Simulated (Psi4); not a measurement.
# Single-point calculation of C2H3Al

- system: C2H3Al (AlH2(CCH)), SMILES [H][Al]([H])[C]#C
- method: CCSD/6-311+G**, RHF (Psi4 1.11)

The geometry comes from this level: GFN2-xTB.

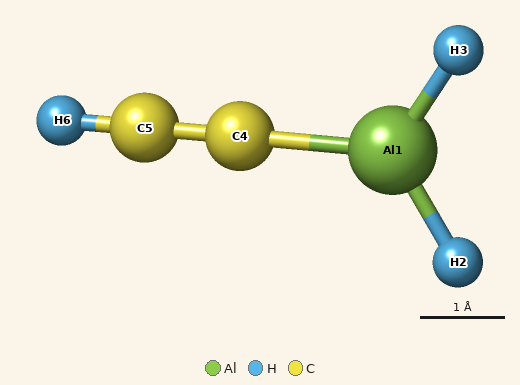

Figure 1. The input geometry (ball-and-stick view, seen at a tilt; atoms are numbered from 1 in the order of the input). Sticks mark near contacts. Bond lengths as drawn: Al–C 1.94 Å, Al–H 1.55 Å, C–C 1.21 Å and C–H 1.06 Å.

### Key numbers

```csv
quantity,value
outcome,converged
total energy,−319.713723 hartree
SCF energy,−319.357799 hartree
MP2 energy,−319.687707 hartree
CCSD energy,−319.713723 hartree
correlation energy,−0.355924 hartree
basis functions,92
T1 diagnostic,0.013
HOMO of the SCF reference,−10.78 eV
LUMO of the SCF reference,0.62 eV
hardware,"1 thread of AMD EPYC (Zen 3), 24 GiB of memory available, shared host"
wall time,25 s
peak memory,0.74 GiB
```

### Input file (c2h3al.inp)
```
memory 1.6 GB

molecule mol {
  Al
  H 1 r2
  H 1 r3 2 a3
  C 1 r4 2 a4 3 d4
  C 4 r5 2 a5 1 d5
  H 5 r6 2 a6 1 d6

  r2 = 1.549986
  r3 = 1.550589
  a3 = 114.9433
  r4 = 1.943607
  a4 = 122.45081
  d4 = -179.99638
  r5 = 1.213785
  a5 = 154.60146
  d5 = -179.58102
  r6 = 1.055997
  a6 = 161.61131
  d6 = -179.81127
  symmetry c1
}

set basis 6-311+G**
set reference rhf
set puream true
set e_convergence 1e-09
set d_convergence 1e-08
set scf_type pk
set num_frozen_docc 7

result, w = energy("ccsd", return_wfn=True)
```

Launched with:
```bash
psi4 c2h3al.inp c2h3al.out -n 1
```

### Output
```
Psi4 1.11 release

   => Loading Basis Set <=

    Name: 6-311+G**
    Role: ORBITAL
    Keyword: BASIS

         ---------------------------------------------------------
                                   SCF
                              RHF Reference
                        1 Threads,   1525 MiB Core
         ---------------------------------------------------------

  ==> Geometry <==

    Molecular point group: c1
    Full point group: C1

    Geometry (in Angstrom), charge = 0, multiplicity = 1:

       Center              X                  Y                   Z               Mass
    ------------   -----------------  -----------------  -----------------  -----------------
         AL           0.001025903112     0.997076572334     0.632860383514    26.981538530000
         H            0.001025903112     0.997076572334     2.182846383514     1.007825032230
         H            0.001025903112     2.403035262441    -0.021055825671     1.007825032230
         C            0.000922278983    -0.643040897601    -0.410031194994    12.000000000000
         C           -0.002949498969    -1.669151494752    -1.058379926755    12.000000000000
         H           -0.005379570874    -2.563013402550    -1.620638451410     1.007825032230

  Running in c1 symmetry.

  Rotational constants: A =      4.89508  B =      0.15475  C =      0.15001 [cm^-1]
  Rotational constants: A = 146750.74758  B =   4639.35868  C =   4497.18953 [MHz]
  Nuclear repulsion =   68.903999776577450

  Charge       = 0
  Multiplicity = 1
  Electrons    = 28
  Nalpha       = 14
  Nbeta        = 14

  ==> Algorithm <==

  SCF Algorithm Type is PK.
  DIIS enabled.
  MOM disabled.
  Fractional occupation disabled.
  Guess Type is SAD.
  Energy threshold   = 1.00e-09
  Density threshold  = 1.00e-08
  Integral threshold = 1.00e-12

  ==> Primary Basis <==

  Basis Set: 6-311+G**
    Blend: 6-311+G**
    Number of shells: 46
    Number of basis functions: 92
    Number of Cartesian functions: 95
    Spherical Harmonics?: true
    Max angular momentum: 2

  ==> Integral Setup <==

  Using in-core PK algorithm.
   Calculation information:
      Number of atoms:                   6
      Number of AO shells:              46
      Number of primitives:             81
      Number of atomic orbitals:        95
      Number of basis functions:        92

      Integral cutoff                 1.00e-12
      Number of threads:                 1

  Performing in-core PK
  Using 18305562 doubles for integral storage.
  We computed 517691 shell quartets total.
  Whereas there are 584821 unique shell quartets.

  ==> DiskJK: Disk-Based J/K Matrices <==

    J tasked:                  Yes
    K tasked:                  Yes
    wK tasked:                  No
    Memory [MiB]:             1144
    Schwarz Cutoff:          1E-12

  Minimum eigenvalue in the overlap matrix is 1.2088864231E-05.
  Reciprocal condition number of the overlap matrix is 1.8008384644E-06.
    Using symmetric orthogonalization.

  ==> Pre-Iterations <==

  SCF Guess: Superposition of Atomic Densities via on-the-fly atomic UHF (no occupation information).

   -------------------------
    Irrep   Nso     Nmo
   -------------------------
     A         92      92
   -------------------------
    Total      92      92
   -------------------------

  ==> Iterations <==

                        Total Energy        Delta E     RMS |[F,P]|

   @RHF iter SAD:  -318.08324081616990   -3.18083e+02   0.00000e+00
   @RHF iter   1:  -319.28953970257595   -1.20630e+00   3.87859e-03 DIIS/ADIIS
   @RHF iter   2:  -319.34332317432256   -5.37835e-02   1.75937e-03 DIIS/ADIIS
   @RHF iter   3:  -319.35693530946418   -1.36121e-02   4.00361e-04 DIIS/ADIIS
   @RHF iter   4:  -319.35767616563231   -7.40856e-04   1.36991e-04 DIIS/ADIIS
   @RHF iter   5:  -319.35779414951014   -1.17984e-04   1.90475e-05 DIIS
   @RHF iter   6:  -319.35779776804321   -3.61853e-06   6.21185e-06 DIIS
   @RHF iter   7:  -319.35779847022684   -7.02184e-07   2.58375e-06 DIIS
   @RHF iter   8:  -319.35779868173051   -2.11504e-07   1.17487e-06 DIIS
   @RHF iter   9:  -319.35779873959717   -5.78667e-08   2.51519e-07 DIIS
   @RHF iter  10:  -319.35779874140133   -1.80415e-09   4.16456e-08 DIIS
   @RHF iter  11:  -319.35779874143054   -2.92175e-11   4.91111e-09 DIIS
  Energy and wave function converged.

  ==> Post-Iterations <==

    Orbital Energies [Eh]
    ---------------------

    Doubly Occupied:

       1A    -58.488265     2A    -11.241826     3A    -11.216719
       4A     -4.900038     5A     -3.216180     6A     -3.213857
       7A     -3.213838     8A     -1.019191     9A     -0.742132
      10A     -0.613155    11A     -0.497908    12A     -0.442203
      13A     -0.403333    14A     -0.396032

    Virtual:

      15A      0.022603    16A      0.049458    17A      0.061185
      18A      0.069652    19A      0.081277    20A      0.081647
      21A      0.112264    22A      0.133587    23A      0.151013
      24A      0.159332    25A      0.162348    26A      0.170450
      27A      0.191787    28A      0.222106    29A      0.222817
      30A      0.248645    31A      0.257463    32A      0.263301
      33A      0.295860    34A      0.316905    35A      0.349528
      36A      0.388192    37A      0.511569    38A      0.539597
      39A      0.569667    40A      0.600654    41A      0.625929
      42A      0.684875    43A      0.736632    44A      0.752483
      45A      0.774558    46A      0.840588    47A      0.862323
      48A      0.877255    49A      0.882303    50A      0.931118
      51A      0.952835    52A      0.990694    53A      0.993661
      54A      1.013707    55A      1.082231    56A      1.343850
      57A      1.376319    58A      1.419719    59A      1.420750
      60A      1.423316    61A      1.440925    62A      1.690377
      63A      1.713628    64A      1.728970    65A      1.848574
      66A      1.861974    67A      1.910968    68A      1.935497
      69A      1.944412    70A      2.099235    71A      2.222495
      72A      2.393097    73A      2.656161    74A      2.687629
      75A      2.765267    76A      2.912788    77A      2.949458
      78A      3.013451    79A      3.138646    80A      3.149306
      81A      3.378074    82A      3.387624    83A      3.542542
      84A      3.779926    85A      3.877248    86A      5.011685
      87A      8.730774    88A      8.983087    89A      9.061624
      90A     24.605008    91A     26.116725    92A    123.186152

    Final Occupation by Irrep:
              A
    DOCC [    14 ]
    NA   [    14 ]
    NB   [    14 ]

  @RHF Final Energy:  -319.35779874143054

   => Energetics <=

    Nuclear Repulsion Energy =             68.9039997765774501
    One-Electron Energy =                -577.3142479346970504
    Two-Electron Energy =                 189.0524494166890292
    Total Energy =                       -319.3577987414305426

Computation Completed

Properties will be evaluated at   0.000000,   0.000000,   0.000000 [a0]

Properties computed using the SCF density matrix

 Multipole Moments:

 ------------------------------------------------------------------------------------
     Multipole            Electronic (a.u.)      Nuclear  (a.u.)        Total (a.u.)
 ------------------------------------------------------------------------------------

 L = 1.  Multiply by 2.5417464519 to convert [e a0] to [Debye]
 Dipole X            :          0.0024915           -0.0040711           -0.0015796
 Dipole Y            :         -0.0703908           -0.1399540           -0.2103448
 Dipole Z            :         -0.0521356           -0.0796135           -0.1317491
 Magnitude           :                                                    0.2482041

 ------------------------------------------------------------------------------------

	total time  =          2 seconds =       0.03 minutes
 MINTS: Wrapper to libmints.

   Calculation information:
      Number of threads:                 1
      Number of atoms:                   6
      Number of AO shells:              46
      Number of SO shells:              46
      Number of primitives:             81
      Number of atomic orbitals:        95
      Number of basis functions:        92

      Number of irreps:                  1
      Integral cutoff                 1.00e-12
      Number of functions per irrep: [  92 ]

 OEINTS: Overlap, kinetic, potential, dipole, and quadrupole integrals
         stored in file 35.

      Computing two-electron integrals...done
      Computed 7668662 non-zero two-electron integrals.
        Stored in file 33.

	Wfn Parameters:
	--------------------
	Wavefunction         = CCSD
	Number of irreps     = 1
	Number of MOs        = 92
	Number of active MOs = 85
	AO-Basis             = NONE
	Semicanonical        = false
	Reference            = RHF
	Print Level          = 1

	IRREP	# MOs	# FZDC	# DOCC	# SOCC	# VIRT	# FZVR
	-----	-----	------	------	------	------	------
	 A	   92	    7	    7	    0	    78	    0
	Transforming integrals...
	IWL integrals will be deleted.
	(OO|OO)...
	Presorting SO-basis two-electron integrals.
	Sorting File: SO Ints (nn|nn) nbuckets = 1
	Constructing frozen core operators
	Starting first half-transformation.
	Sorting half-transformed integrals.
	First half integral transformation complete.
	Starting second half-transformation.
	Two-electron integral transformation complete.
	(OO|OV)...
	Starting second half-transformation.
	Two-electron integral transformation complete.
	(OO|VV)...
	Starting second half-transformation.
	Two-electron integral transformation complete.
	(OV|OO)...
	Starting first half-transformation.
	Sorting half-transformed integrals.
	First half integral transformation complete.
	Starting second half-transformation.
	Two-electron integral transformation complete.
	(OV|OV)...
	Starting second half-transformation.
	Two-electron integral transformation complete.
	(OV|VV)...
	Starting second half-transformation.
	Two-electron integral transformation complete.
	(VV|OO)...
	Starting first half-transformation.
	Sorting half-transformed integrals.
	First half integral transformation complete.
	Starting second half-transformation.
	Two-electron integral transformation complete.
	(VV|OV)...
	Starting second half-transformation.
	Two-electron integral transformation complete.
	(VV|VV)...
	Starting second half-transformation.
	Two-electron integral transformation complete.
	Frozen core energy     =   -353.20318853963965

	Size of irrep 0 of <ab|cd> integrals:     37.015 (MW) /    296.120 (MB)
	Total:                                    37.015 (MW) /    296.120 (MB)

	Size of irrep 0 of <ia|bc> integrals:      3.322 (MW) /     26.575 (MB)
	Total:                                     3.322 (MW) /     26.575 (MB)

	Size of irrep 0 of tijab amplitudes:       0.298 (MW) /      2.385 (MB)
	Total:                                     0.298 (MW) /      2.385 (MB)

	Nuclear Rep. energy          =     68.90399977657745
	SCF energy                   =   -319.35779874143054
	One-electron energy          =    -61.88931422017995
	Two-electron energy          =     26.83070424181069
	Reference energy             =   -319.35779874143145

	total time  =          8 seconds =       0.13 minutes
            **************************
            *                        *
            *        CCENERGY        *
            *                        *
            **************************

    Nuclear Rep. energy (wfn)     =   68.903999776577450
    SCF energy          (wfn)     = -319.357798741430543
    Reference energy    (file100) = -319.357798741431452

    Input parameters:
    -----------------
    Wave function   =     CCSD
    Reference wfn   =     RHF
    Brueckner       =     No
    Memory (Mbytes) =     1600.0
    Maxiter         =     50
    R_Convergence   =     1.0e-07
    E_Convergence   =     1.0e-09
    Restart         =     Yes
    DIIS            =     Yes
    AO Basis        =     NONE
    ABCD            =     NEW
    Cache Level     =     2
    Cache Type      =     LOW
    Print Level     =     1
    Num. of threads =     1
    # Amps to Print =     10
    Print MP2 Amps? =     No
    Analyze T2 Amps =     No
    Print Pair Ener =     No
    Local CC        =     No
    SCS-MP2         =     False
    SCSN-MP2        =     False
    SCS-CCSD        =     False

MP2 correlation energy -0.3299080890172246
                Solving CC Amplitude Equations
                ------------------------------
  Iter             Energy              RMS        T1Diag      D1Diag    New D1Diag    D2Diag
  ----     ---------------------    ---------   ----------  ----------  ----------   --------
     0        -0.329908089017225    0.000e+00    0.000000    0.000000    0.000000    0.162305
     1        -0.339521087104662    6.814e-02    0.010498    0.025431    0.025431    0.161439
     2        -0.352943341764556    2.632e-02    0.011268    0.026218    0.026218    0.173292
     3        -0.355537693916901    1.036e-02    0.013079    0.030229    0.030229    0.177978
     4        -0.355840109741062    3.455e-03    0.013381    0.030709    0.030709    0.180226
     5        -0.355915729690135    8.981e-04    0.013431    0.030814    0.030814    0.180756
     6        -0.355919051032827    2.794e-04    0.013421    0.030802    0.030802    0.180854
     7        -0.355922161248756    8.208e-05    0.013416    0.030796    0.030796    0.180874
     8        -0.355924031579923    3.021e-05    0.013414    0.030797    0.030797    0.180883
     9        -0.355923840116806    9.861e-06    0.013414    0.030798    0.030798    0.180884
    10        -0.355923736128517    4.067e-06    0.013414    0.030799    0.030799    0.180884
    11        -0.355923802294676    1.596e-06    0.013414    0.030799    0.030799    0.180884
    12        -0.355923776463685    5.089e-07    0.013414    0.030799    0.030799    0.180884
    13        -0.355923793944813    1.728e-07    0.013414    0.030799    0.030799    0.180884
    14        -0.355923797584908    5.615e-08    0.013414    0.030799    0.030799    0.180884
    15        -0.355923797310943    2.060e-08    0.013414    0.030799    0.030799    0.180884
    16        -0.355923797985074    7.468e-09    0.013414    0.030799    0.030799    0.180884

    Iterations converged.

    Largest TIA Amplitudes:
              5  29        -0.0185082127
              6  28         0.0182701976
              5   9         0.0139660396
              2  11         0.0132053404
              6   8         0.0111438084
              5  46        -0.0097528613
              6  44         0.0095468482
              5  19        -0.0085938441
              5  27         0.0079281842
              5  34        -0.0078110229

    Largest TIjAb Amplitudes:
      5   5  15  15        -0.0444451579
      6   6   6   6        -0.0328550664
      6   6   6  16        -0.0261002643
      6   6  16   6        -0.0261002643
      5   5   4  15         0.0260974541
      5   5  15   4         0.0260974541
      5   5  15  19        -0.0238142020
      5   5  19  15        -0.0238142020
      6   6  16  16        -0.0236723484
      5   5   9  15         0.0232922020

    SCF energy       (wfn)                    = -319.357798741430543
    Reference energy (file100)                = -319.357798741431452

    Opposite-spin MP2 correlation energy      =   -0.257325907661072
    Same-spin MP2 correlation energy          =   -0.072582181356152
    Singles MP2 correlation energy            =   -0.000000000000000
    MP2 correlation energy                    =   -0.329908089017225
      * MP2 total energy                      = -319.687706830448690

    Opposite-spin CCSD correlation energy     =   -0.293415970455964
    Same-spin CCSD correlation energy         =   -0.062507827529104
    Singles CCSD correlation energy           =    0.000000000000000
    CCSD correlation energy                   =   -0.355923797985074
      * CCSD total energy                     = -319.713722539416551

    Psi4 run time: 0:00:23.42
```

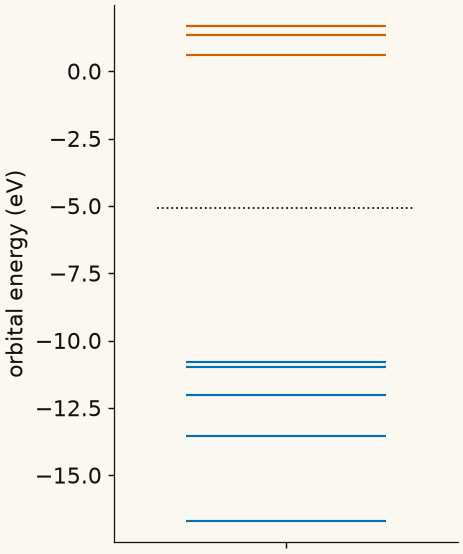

Figure 2. Orbital energies near the frontier (SCF reference); the dotted line parts filled from empty levels, and levels within 0.02 eV of each other stand side by side. Highest filled −10.78 eV, lowest empty 0.62 eV, 11.40 eV apart.
